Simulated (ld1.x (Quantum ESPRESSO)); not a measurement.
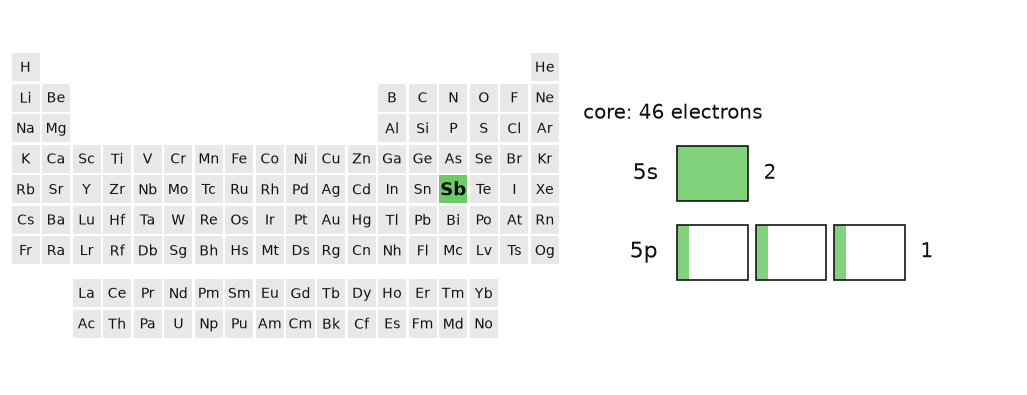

Left, the place of antimony in the periodic table; right, the valence shells of the reference configuration: a box for each of the 2l + 1 orbitals, shaded by the share of the shell that is filled, with the electron count at the right.

## Pseudopotential generation for Sb (part 1 of 2)

System: antimony (Sb, Z = 51), core [Kr] 4d10, reference valence 5s2 5p1 (an ion of charge +2), valence charge 5.
Method: RRKJ potential, revPBE, scalar-relativistic, made with ld1.x (Quantum ESPRESSO) 7.5.

**Input file**
```
 &input
   title='Sb', zed=51., rel=1, dft='REVPBE', iswitch=3,
   config='[Kr] 4d10 5s2 5p1',
   nld=2, rlderiv=1.75, eminld=-4.0, emaxld=5.0, deld=0.02
 /
 &inputp
   pseudotype=2, tm=.false., rho0=0.005, lloc=0,
   nlcc=.false.,
   file_pseudopw='Sb.UPF', file_wfcaegen='ae.wfc', file_wfcncgen='nc.wfc', file_beta='beta', file_chi='chi'
 /
2
5P  2  1   1.00   0.00  1.60  1.60  0.0
5S  1  0   2.00   0.00  1.50  1.50  0.0
 &test
   configts(1)='5s2 5p1'
 /
```

**Input of the test run**
```
 &input
   title='Sb', zed=51., rel=1, dft='REVPBE', iswitch=2,
   config='[Kr] 4d10 5s2 5p1'
 /
 &test
   file_pseudo='Sb.UPF', nconf=8,
   configts(1)='5s2 5p1',
   configts(2)='5s2 5p3',
   configts(3)='5s2 5p2',
   configts(4)='5s2 5p0',
   configts(5)='5s1 5p0',
   configts(6)='5s2 5p3.3',
   configts(7)='5s1 5p4',
   configts(8)='5s1 5p3'
 /
```

Run as:
```bash
ld1.x < Sb.in > Sb.out
```

**Output**
```
     Program LD1 v.7.5
     --------------------------- All-electron run ----------------------------

     Sb
     scalar relativistic calculation

     atomic number is 51.00
     dft =REVPBE   lsd =0 sic =0 latt =0  beta=0.20 tr2=1.0E-14
     Exchange-correlation= REVPBE
                           (   1   4   4   4   0   0   0)
     mesh =1243 r(mesh) =  98.80758 a.u. xmin = -7.00 dx = 0.01250
     1 Ry =  13.60569312 eV, c = 137.03599908

     n l     nl                  e(Ry)          e(Ha)          e(eV)
     1 0     1S 1( 2.00)     -2228.8920     -1114.4460    -30325.6201
     2 0     2S 1( 2.00)      -340.3278      -170.1639     -4630.3957
     2 1     2P 1( 6.00)      -305.6359      -152.8179     -4158.3879
     3 0     3S 1( 2.00)       -67.8183       -33.9091      -922.7147
     3 1     3P 1( 6.00)       -56.5117       -28.2559      -768.8812
     4 0     4S 1( 2.00)       -12.2943        -6.1471      -167.2720
     4 1     4P 1( 6.00)        -8.8349        -4.4174      -120.2045
     3 2     3D 1(10.00)       -39.2728       -19.6364      -534.3336
     4 2     4D 1(10.00)        -3.8093        -1.9046       -51.8280
     5 0     5S 1( 2.00)        -2.1545        -1.0772       -29.3129
     5 1     5P 1( 1.00)        -1.4686        -0.7343       -19.9813

     final scf error:  6.9E-15 reached in  19 iterations

     Etot =  -12961.611678 Ry,   -6480.805839 Ha, -176351.710866 eV

     Ekin =   13556.935514 Ry,    6778.467757 Ha,  184451.504298 eV
     Encl =  -31282.364533 Ry,  -15641.182266 Ha, -425618.251993 eV
     Eh   =    5103.515704 Ry,    2551.757852 Ha,   69436.868513 eV
     Exc  =    -339.698363 Ry,    -169.849182 Ha,   -4621.831683 eV

     normalization and overlap integrals

     s(1S/1S) =  1.000000  <r> =   0.0284  <r2> =    0.0011  r(max) =   0.0184
     s(2S/2S) =  1.000000  <r> =   0.1226  <r2> =    0.0177  r(max) =   0.1034
     s(2P/2P) =  1.000000  <r> =   0.1071  <r2> =    0.0140  r(max) =   0.0826
     s(3S/3S) =  1.000000  <r> =   0.3305  <r2> =    0.1248  r(max) =   0.2991
     s(3P/3P) =  1.000000  <r> =   0.3287  <r2> =    0.1253  r(max) =   0.2918
     s(4S/4S) =  1.000000  <r> =   0.7908  <r2> =    0.7070  r(max) =   0.7266
     s(4P/4P) =  1.000000  <r> =   0.8520  <r2> =    0.8284  r(max) =   0.7639
     s(3D/3D) =  1.000000  <r> =   0.3054  <r2> =    0.1106  r(max) =   0.2449
     s(4D/4D) =  1.000000  <r> =   1.0246  <r2> =    1.2368  r(max) =   0.8442
     s(5S/5S) =  1.000000  <r> =   2.0884  <r2> =    4.9082  r(max) =   1.8555
     s(5P/5P) =  1.000000  <r> =   2.5001  <r2> =    7.0729  r(max) =   2.1558

     ------------------------ End of All-electron run ------------------------

     --------------------- Generating NC pseudopotential ---------------------

      Generating local pot.: lloc=0, matching radius rcloc =   1.5000

      Wfc   5P  rcut= 1.597  Estimated cut-off energy=       65.29 Ry
      This function has    0 nodes for 0 < r <    1.597

     ------------------- End of pseudopotential generation -------------------

     --------------------------- All-electron run ----------------------------

     Sb
     scalar relativistic calculation

     atomic number is 51.00
     dft =REVPBE   lsd =0 sic =0 latt =0  beta=0.20 tr2=1.0E-14
     Exchange-correlation= REVPBE
                           (   1   4   4   4   0   0   0)
     mesh =1243 r(mesh) =  98.80758 a.u. xmin = -7.00 dx = 0.01250
     1 Ry =  13.60569312 eV, c = 137.03599908

     n l     nl                  e(Ry)          e(Ha)          e(eV)
     1 0     1S 1( 2.00)     -2228.8920     -1114.4460    -30325.6201
     2 0     2S 1( 2.00)      -340.3278      -170.1639     -4630.3957
     2 1     2P 1( 6.00)      -305.6359      -152.8179     -4158.3879
     3 0     3S 1( 2.00)       -67.8183       -33.9091      -922.7147
     3 1     3P 1( 6.00)       -56.5117       -28.2559      -768.8812
     4 0     4S 1( 2.00)       -12.2943        -6.1471      -167.2720
     4 1     4P 1( 6.00)        -8.8349        -4.4174      -120.2045
     3 2     3D 1(10.00)       -39.2728       -19.6364      -534.3336
     4 2     4D 1(10.00)        -3.8093        -1.9046       -51.8280
     5 0     5S 1( 2.00)        -2.1545        -1.0772       -29.3129
     5 1     5P 1( 1.00)        -1.4686        -0.7343       -19.9813

     final scf error:  6.9E-15 reached in  19 iterations

     Etot =  -12961.611678 Ry,   -6480.805839 Ha, -176351.710866 eV

     Ekin =   13556.935514 Ry,    6778.467757 Ha,  184451.504298 eV
     Encl =  -31282.364533 Ry,  -15641.182266 Ha, -425618.251993 eV
     Eh   =    5103.515704 Ry,    2551.757852 Ha,   69436.868513 eV
     Exc  =    -339.698363 Ry,    -169.849182 Ha,   -4621.831683 eV

     normalization and overlap integrals

     s(1S/1S) =  1.000000  <r> =   0.0284  <r2> =    0.0011  r(max) =   0.0184
     s(2S/2S) =  1.000000  <r> =   0.1226  <r2> =    0.0177  r(max) =   0.1034
     s(2P/2P) =  1.000000  <r> =   0.1071  <r2> =    0.0140  r(max) =   0.0826
     s(3S/3S) =  1.000000  <r> =   0.3305  <r2> =    0.1248  r(max) =   0.2991
     s(3P/3P) =  1.000000  <r> =   0.3287  <r2> =    0.1253  r(max) =   0.2918
     s(4S/4S) =  1.000000  <r> =   0.7908  <r2> =    0.7070  r(max) =   0.7266
     s(4P/4P) =  1.000000  <r> =   0.8520  <r2> =    0.8284  r(max) =   0.7639
     s(3D/3D) =  1.000000  <r> =   0.3054  <r2> =    0.1106  r(max) =   0.2449
     s(4D/4D) =  1.000000  <r> =   1.0246  <r2> =    1.2368  r(max) =   0.8442
     s(5S/5S) =  1.000000  <r> =   2.0884  <r2> =    4.9082  r(max) =   1.8555
     s(5P/5P) =  1.000000  <r> =   2.5001  <r2> =    7.0729  r(max) =   2.1558

     ------------------------ End of All-electron run ------------------------

     Computing logarithmic derivative in   1.75408
     Computing logarithmic derivative in   1.75408
     Computing the partial wave expansion
       no projector for channel:   0
     R is outside the sphere for l=    1 j= 0.00

     ---------------------- Testing the pseudopotential ----------------------

     Sb
     scalar relativistic calculation

     atomic number is 51.00   valence charge is  5.00
     dft =REVPBE   lsd =0 sic =0 latt =0  beta=0.20 tr2=1.0E-14
     mesh =1243 r(mesh) =  98.80758 xmin = -7.00 dx = 0.01250

     n l     nl             e AE (Ry)        e PS (Ry)    De AE-PS (Ry)
     1 0     5S   1( 2.00)       -2.15446       -2.15445       -0.00001
     2 1     5P   1( 1.00)       -1.46860       -1.46859       -0.00000

     eps = 9.4E-15  iter = 16

     Etot =  -12961.611678 Ry,   -6480.805839 Ha, -176351.710866 eV
     Etotps =    -8.985641 Ry,      -4.492821 Ha,    -122.255874 eV

     Ekin =       2.580289 Ry,       1.290145 Ha,      35.106622 eV
     Encl =     -13.550621 Ry,      -6.775310 Ha,    -184.365588 eV
     Ehrt =       3.634458 Ry,       1.817229 Ha,      49.449320 eV
     Ecxc =      -1.552689 Ry,      -0.776345 Ha,     -21.125412 eV
     Epseu=      -0.097078 Ry,      -0.048539 Ha,      -1.320817 eV

     ---------------------- End of pseudopotential test ----------------------
```

**Output of the test run (extracts)**
```
     ---------------------- Testing the pseudopotential ----------------------

     Sb
     scalar relativistic calculation

     atomic number is 51.00   valence charge is  5.00
     dft =REVPBE   lsd =0 sic =0 latt =0  beta=0.20 tr2=1.0E-14
     mesh =1243 r(mesh) =  98.80758 xmin = -7.00 dx = 0.01250

     n l     nl             e AE (Ry)        e PS (Ry)    De AE-PS (Ry)
     1 0     5S   1( 2.00)       -2.15446       -2.15445       -0.00001
     2 1     5P   1( 1.00)       -1.46860       -1.46859       -0.00000

     eps = 4.9E-16  iter = 17

     Etot =  -12961.611678 Ry,   -6480.805839 Ha, -176351.710866 eV
     Etotps =    -8.985641 Ry,      -4.492821 Ha,    -122.255875 eV

     Ekin =       2.580289 Ry,       1.290145 Ha,      35.106621 eV
     Encl =     -13.550621 Ry,      -6.775310 Ha,    -184.365588 eV
     Ehrt =       3.634458 Ry,       1.817229 Ha,      49.449320 eV
     Ecxc =      -1.552689 Ry,      -0.776345 Ha,     -21.125412 eV
     Epseu=      -0.097078 Ry,      -0.048539 Ha,      -1.320817 eV

     ---------------------- End of pseudopotential test ----------------------

     ---------------------- Testing the pseudopotential ----------------------

     Sb
     scalar relativistic calculation

     atomic number is 51.00   valence charge is  5.00
     dft =REVPBE   lsd =0 sic =0 latt =0  beta=0.20 tr2=1.0E-14
     mesh =1243 r(mesh) =  98.80758 xmin = -7.00 dx = 0.01250

     n l     nl             e AE (Ry)        e PS (Ry)    De AE-PS (Ry)
     1 0     5S   1( 2.00)       -0.93827       -0.93560       -0.00267
     2 1     5P   1( 3.00)       -0.35139       -0.35163        0.00024

     eps = 6.6E-16  iter = 19

     Etot =  -12963.386728 Ry,   -6481.693364 Ha, -176375.861662 eV
     Etotps =   -10.761135 Ry,      -5.380567 Ha,    -146.412698 eV
     dEtot_ae =      -1.775051 Ry
     dEtot_ps =      -1.775494 Ry,   Delta E=       0.000443 Ry

     Ekin =       3.724116 Ry,       1.862058 Ha,      50.669186 eV
     Encl =     -20.296919 Ry,     -10.148459 Ha,    -276.153650 eV
     Ehrt =       8.546282 Ry,       4.273141 Ha,     116.278096 eV
     Ecxc =      -2.521245 Ry,      -1.260623 Ha,     -34.303290 eV
     Epseu=      -0.213370 Ry,      -0.106685 Ha,      -2.903040 eV

     ---------------------- End of pseudopotential test ----------------------

     ---------------------- Testing the pseudopotential ----------------------

     Sb
     scalar relativistic calculation

     atomic number is 51.00   valence charge is  5.00
     dft =REVPBE   lsd =0 sic =0 latt =0  beta=0.20 tr2=1.0E-14
     mesh =1243 r(mesh) =  98.80758 xmin = -7.00 dx = 0.01250

     n l     nl             e AE (Ry)        e PS (Ry)    De AE-PS (Ry)
     1 0     5S   1( 2.00)       -1.51139       -1.50920       -0.00219
     2 1     5P   1( 2.00)       -0.87675       -0.87665       -0.00010

     eps = 2.0E-15  iter = 12

     Etot =  -12962.779422 Ry,   -6481.389711 Ha, -176367.598834 eV
     Etotps =   -10.153689 Ry,      -5.076845 Ha,    -138.147979 eV
     dEtot_ae =      -1.167744 Ry
     dEtot_ps =      -1.168048 Ry,   Delta E=       0.000304 Ry

     Ekin =       3.292199 Ry,       1.646099 Ha,      44.792644 eV
     Encl =     -17.169722 Ry,      -8.584861 Ha,    -233.605962 eV
     Ehrt =       5.957919 Ry,       2.978959 Ha,      81.061613 eV
     Ecxc =      -2.065240 Ry,      -1.032620 Ha,     -28.099021 eV
     Epseu=      -0.168845 Ry,      -0.084422 Ha,      -2.297253 eV

     ---------------------- End of pseudopotential test ----------------------

     ---------------------- Testing the pseudopotential ----------------------

     Sb
     scalar relativistic calculation

     atomic number is 51.00   valence charge is  5.00
     dft =REVPBE   lsd =0 sic =0 latt =0  beta=0.20 tr2=1.0E-14
     mesh =1243 r(mesh) =  98.80758 xmin = -7.00 dx = 0.01250

     n l     nl             e AE (Ry)        e PS (Ry)    De AE-PS (Ry)
     1 0     5S   1( 2.00)       -2.84798       -2.84785       -0.00013
     2 1     5P   1( 0.00)       -2.11009       -2.10461       -0.00548  !

     eps = 3.6E-15  iter = 17

     Etot =  -12959.826565 Ry,   -6479.913283 Ha, -176327.423172 eV
     Etotps =    -7.201757 Ry,      -3.600878 Ha,     -97.984890 eV
     dEtot_ae =       1.785113 Ry
     dEtot_ps =       1.783885 Ry,   Delta E=       0.001228 Ry

     Ekin =       1.599034 Ry,       0.799517 Ha,      21.755965 eV
     Encl =      -9.556458 Ry,      -4.778229 Ha,    -130.022241 eV
     Ehrt =       1.781155 Ry,       0.890578 Ha,      24.233855 eV
     Ecxc =      -1.025488 Ry,      -0.512744 Ha,     -13.952469 eV

     ---------------------- End of pseudopotential test ----------------------

     ---------------------- Testing the pseudopotential ----------------------

     Sb
     scalar relativistic calculation

     atomic number is 51.00   valence charge is  5.00
     dft =REVPBE   lsd =0 sic =0 latt =0  beta=0.20 tr2=1.0E-14
     mesh =1243 r(mesh) =  98.80758 xmin = -7.00 dx = 0.01250

     n l     nl             e AE (Ry)        e PS (Ry)    De AE-PS (Ry)
     1 0     5S   1( 1.00)       -3.64213       -3.61992       -0.02221  !
     2 1     5P   1( 0.00)       -2.84605       -2.81882       -0.02723  !

     eps = 6.8E-15  iter = 16

     Etot =  -12956.585261 Ry,   -6478.292631 Ha, -176283.322986 eV
     Etotps =    -3.967375 Ry,      -1.983688 Ha,     -53.978890 eV
     dEtot_ae =       5.026416 Ry
     dEtot_ps =       5.018266 Ry,   Delta E=       0.008151 Ry

     Ekin =       0.869943 Ry,       0.434972 Ha,      11.836179 eV
     Encl =      -4.857196 Ry,      -2.428598 Ha,     -66.085517 eV
     Ehrt =       0.462304 Ry,       0.231152 Ha,       6.289967 eV
     Ecxc =      -0.442426 Ry,      -0.221213 Ha,      -6.019519 eV

     ---------------------- End of pseudopotential test ----------------------

     ---------------------- Testing the pseudopotential ----------------------

     Sb
     scalar relativistic calculation

     atomic number is 51.00   valence charge is  5.00
     dft =REVPBE   lsd =0 sic =0 latt =0  beta=0.20 tr2=1.0E-14
     mesh =1243 r(mesh) =  98.80758 xmin = -7.00 dx = 0.01250

     n l     nl             e AE (Ry)        e PS (Ry)    De AE-PS (Ry)
     1 0     5S   1( 2.00)       -0.78533       -0.78277       -0.00256
     2 1     5P   1( 3.30)       -0.21143       -0.21190        0.00047

     eps = 7.2E-15  iter = 22

     Etot =  -12963.470881 Ry,   -6481.735441 Ha, -176377.006616 eV
     Etotps =   -10.845417 Ry,      -5.422708 Ha,    -147.559415 eV
     dEtot_ae =      -1.859203 Ry
     dEtot_ps =      -1.859776 Ry,   Delta E=       0.000573 Ry

     Ekin =       3.797617 Ry,       1.898809 Ha,      51.669217 eV
     Encl =     -21.110054 Ry,     -10.555027 Ha,    -287.216915 eV
     Ehrt =       9.327159 Ry,       4.663580 Ha,     126.902470 eV
     Ecxc =      -2.638944 Ry,      -1.319472 Ha,     -35.904662 eV
     Epseu=      -0.221196 Ry,      -0.110598 Ha,      -3.009526 eV

     ---------------------- End of pseudopotential test ----------------------
```

(Continued in part 2.) Outcome of the run: generated, with a ghost state.

Time and hardware: the run behind this took 2 s on one thread (processor not recorded).
